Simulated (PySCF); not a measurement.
## Excited-state calculation of C₃H₁₀AlN

- system: C₃H₁₀AlN
- method: TDDFT PBE0/def2-SVPD, vertical, gas phase, core orbitals frozen in the response (PySCF 2.14.0)

The geometry comes from this level: GFN2-xTB.

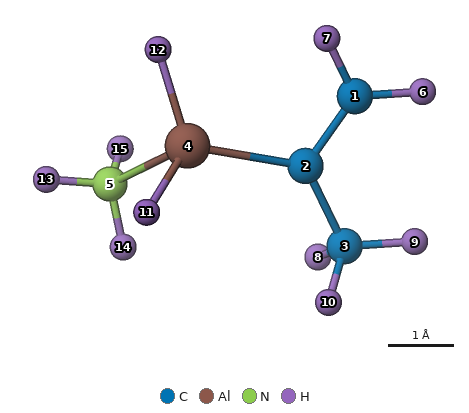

**Figure 1.** The structure (ball-and-stick view, seen at a tilt; atoms are numbered from 1 in the order of the input). Sticks mark near contacts. Bond lengths as drawn: Al–C 2.00 Å, Al–H 1.56 to 1.57 Å, Al–N 2.07 Å, C–C 1.34 to 1.51 Å, C–H 1.08 to 1.09 Å and H–N 1.02 Å.

**Input**
```
{"job": {"kind": "uv", "xc": "PBE0", "basis": "def2-SVPD", "nstates": 6, "ntriplets": 2}, "charge": 0, "multiplicity": 1}
C     -1.688449     0.976584     0.509802
C     -0.914066     0.172184    -0.222510
C     -1.474316    -1.131451    -0.736532
Al     0.853473     1.050749    -0.572645
N      2.163153    -0.462608    -0.047616
H     -2.714793     0.762927     0.788716
H     -1.286649     1.915323     0.879145
H     -0.992113    -1.971187    -0.231379
H     -2.550719    -1.205811    -0.575595
H     -1.270951    -1.228776    -1.802915
H      1.411255     1.168927    -2.036491
H      1.298006     2.152431     0.443426
H      3.126083    -0.175876    -0.202267
H      1.971902    -1.264956    -0.643259
H      2.063770    -0.750472     0.922551
```

The first line tells a small driver script what to run in PySCF; the rest is the geometry in Å.

Machine: 1 CPU thread, shared host.

Run as:
```bash
OMP_NUM_THREADS=1 python <driver script> task.json out
```

**Output**
```
coarse grid: 12144 points
cycle   1  E = -416.8799100822  dE =  1.046e-01  |g| = 4.292e-01  |ddm| = 5.045e+00
cycle   2  E = -416.8748434311  dE =  5.067e-03  |g| = 4.697e-01  |ddm| = 1.688e+00
cycle   3  E = -416.9346486875  dE = -5.981e-02  |g| = 7.114e-02  |ddm| = 9.021e-01
cycle   4  E = -416.9356619624  dE = -1.013e-03  |g| = 4.035e-02  |ddm| = 1.499e-01
cycle   5  E = -416.9360743810  dE = -4.124e-04  |g| = 7.187e-03  |ddm| = 6.539e-02
cycle   6  E = -416.9360887580  dE = -1.438e-05  |g| = 1.614e-03  |ddm| = 1.449e-02
cycle   7  E = -416.9360893985  dE = -6.405e-07  |g| = 4.124e-04  |ddm| = 4.026e-03
final grid: 110232 points
cycle   8  E = -416.9888758679  dE = -2.997e-05  |g| = 7.437e-03  |ddm| = 1.308e-01
cycle   9  E = -416.9888694352  dE =  6.433e-06  |g| = 9.093e-03  |ddm| = 2.501e-02
cycle  10  E = -416.9888897039  dE = -2.027e-05  |g| = 8.629e-04  |ddm| = 1.164e-02
cycle  11  E = -416.9888898789  dE = -1.749e-07  |g| = 2.361e-04  |ddm| = 1.409e-03
cycle  12  E = -416.9888898929  dE = -1.401e-08  |g| = 7.972e-05  |ddm| = 5.150e-04
cycle  13  E = -416.9888898944  dE = -1.568e-09  |g| = 1.816e-05  |ddm| = 1.567e-04
cycle  14  E = -416.9888898945  dE = -8.481e-11  |g| = 3.519e-06  |ddm| = 3.961e-05
```

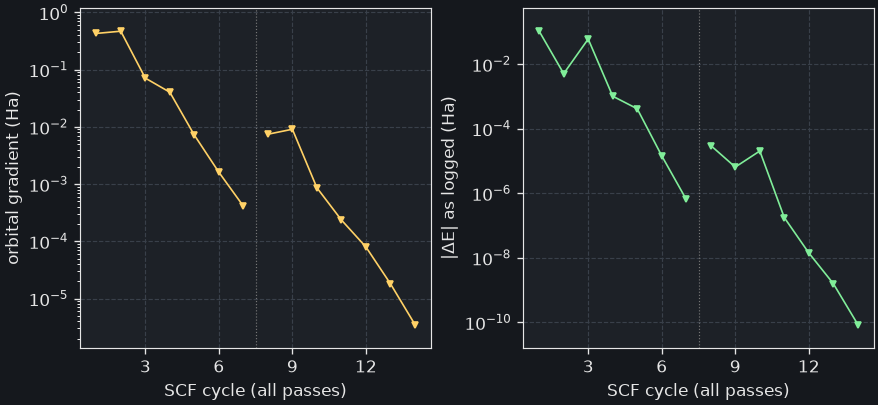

**Figure 2.** Convergence of the self-consistent field: orbital gradient and size of the energy change against the SCF cycle. The dotted line marks the change from a coarse to the final integration grid. The first 7 cycles use a coarse grid, the final grid takes over at cycle 8, and the field converges after 14 cycles in all.

```
converged SCF energy = -416.9888898945

Static polarisability (au): isotropic 78.791, principal 65.624 80.968 89.781

Singlet excitations
state   eV       nm        f      main configurations
  1   5.4612    227.0   0.02114   H->L 0.49, H-1->L 0.46
  2   5.5344    224.0   0.01043   H-1->L 0.48, H->L 0.47
  3   6.0105    206.3   0.00927   H-2->L 0.88
  4   6.0766    204.0   0.00478   H-1->L+1 0.75
  5   6.5568    189.1   0.04892   H->L+1 0.56, H->L+2 0.36
  6   6.8134    182.0   0.03557   H-1->L+2 0.74, H->L+2 0.10

Triplet excitations (Tamm-Dancoff, eV): 4.2772 5.1072
```

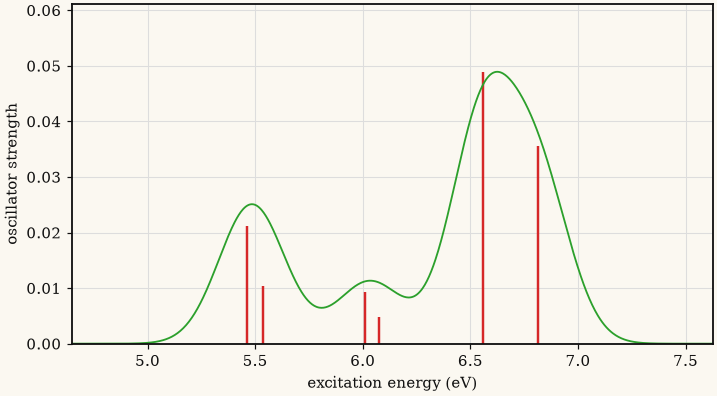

**Figure 3.** Computed excitations as sticks (degenerate states added up, dark ones marked on the axis), with a Gaussian envelope of 0.35 eV full width at half maximum, scaled to the tallest. Of the 6 states the lowest lies at 5.46 eV (f = 0.021); the strongest line is at 6.56 eV, or 189 nm (f = 0.049).

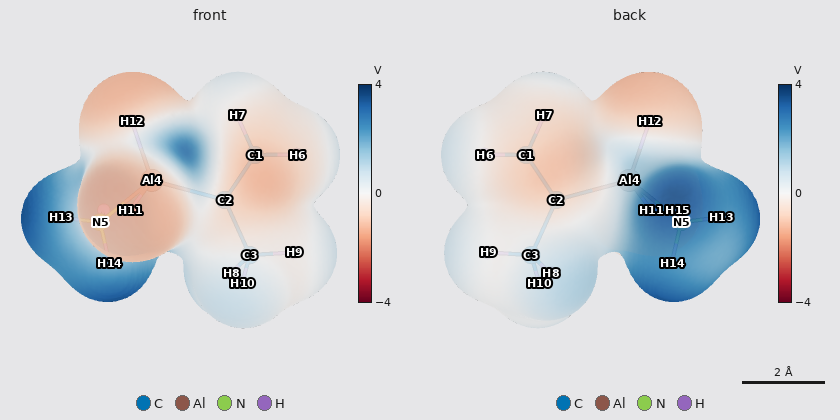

**Figure 4.** The molecular electrostatic potential painted on the density surface at 0.004 e/bohr³, seen at a tilt and from behind; the colour scale runs from red (negative) to blue (positive).

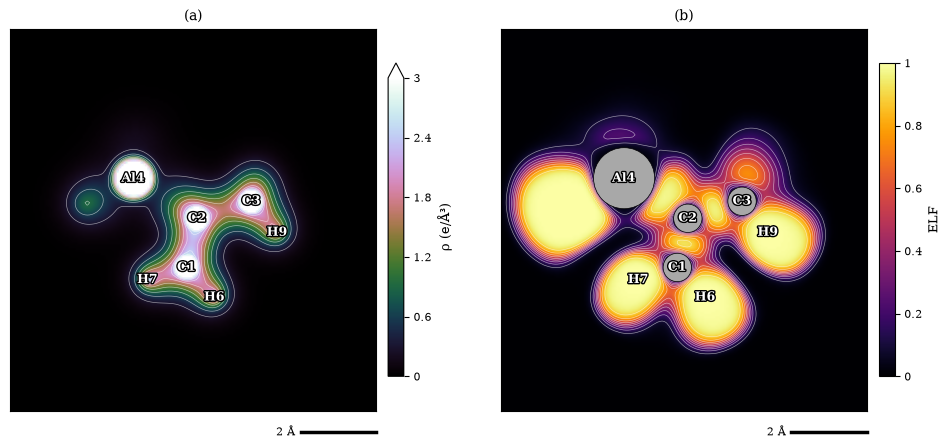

**Figure 5.** (a) electron density; (b) ELF on the plane of atoms C2, C1 and H7. Grey discs, where drawn, cover atomic cores. C–C (1.34 Å): ρ at the midpoint is about 2.3 e/Å³; the ELF peaks at about 0.90 between the atoms (a double or triple bond). C–Al (2.00 Å): ρ at the midpoint is about 0.67 e/Å³; the ELF peaks at about 0.95 between the atoms, which marks a polar covalent bond. C–C (1.51 Å): ρ is about 1.7 e/Å³ halfway; the ELF peaks at about 0.95 between the atoms, which marks a shared electron pair. C–H (1.08 Å): ρ at the midpoint is about 2 e/Å³; the ELF climbs to about 1 towards the hydrogen, as it does in any bond to H; a covalent bond by its length.

**Key numbers**

| quantity | value |
| --- | --- |
| outcome | converged |
| total energy | −416.988890 hartree |
| HOMO | −6.86 eV |
| LUMO | −0.47 eV |
| dipole moment | 5.04 D |
| mean polarisability | 78.79 a.u. |
| lowest singlet excitation | 5.46 eV |
| wall time | 25 s |
| peak memory | 0.75 GiB |

Hardware used: one thread of Arm Neoverse V1. The machine was shared with other jobs.
